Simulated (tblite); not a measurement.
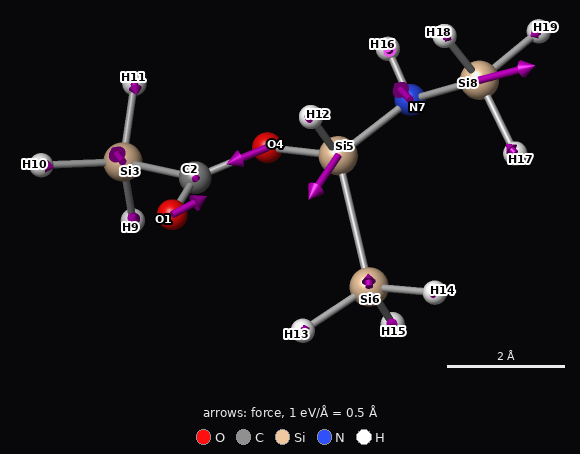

Starting geometry of CH11NO2Si4 with the computed forces as purple arrows. A ball-and-stick model, seen at a tilt.

Method: GFN2-xTB geometry optimisation, gas phase (tblite 0.8.0). 

> Is this structure relaxed? If not, where do the atoms go?

It isn't relaxed: the largest force vector, on Si8, is 2.29 eV/Å. The final displacements have little in common with the starting forces (cosine between the two patterns 0.19). The largest move after the best rigid fit is that of H9, 1.76 Å. By element the largest moves are H 1.76 Å, O 1.43 Å, Si 0.46 Å, C 0.44 Å, N 0.34 Å. Some distances before and after: O1–Si6 3.627 → 2.663 Å, Si5–Si6 2.351 → 2.294 Å, N7–Si8 1.686 → 1.730 Å, C2–O4 1.357 → 1.314 Å. Bond angles that change, for instance: Si5–N7–Si8 111.9° → 126.3°, Si6–Si5–H12 111.2° → 120.7°, O4–Si5–H12 107.2° → 98.0°. Among other motions, groups turn about O4–Si5 by about 55°. Over 272 geometry steps the energy falls by 13.3 kcal/mol.

Time and hardware: the GFN2-xTB geometry optimisation behind this (19 atoms in its input) took 2.4 s on one thread of Arm Neoverse V2, with a peak memory of 0.18 GiB. The host was shared with other jobs, which can slow a run.
